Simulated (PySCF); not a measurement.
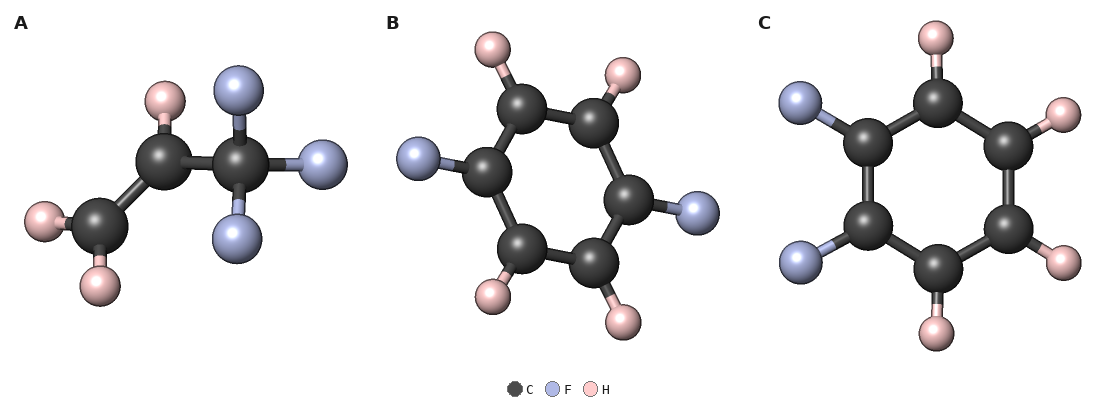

(Drawn from a calculation with PySCF.)

Match each picture to its SMILES.
(1) Fc1ccc(F)cc1
(2) C=CC(F)(F)F
(3) Fc1ccccc1F

A is (2), B is (1), C is (3).

Cost: 3 timed runs behind this (inputs of 9 to 12 atoms) took 23 to 52 s of wall time each, on one thread of Intel Xeon at 2.3 GHz (where recorded). Some hosts were shared, so the times are rough.
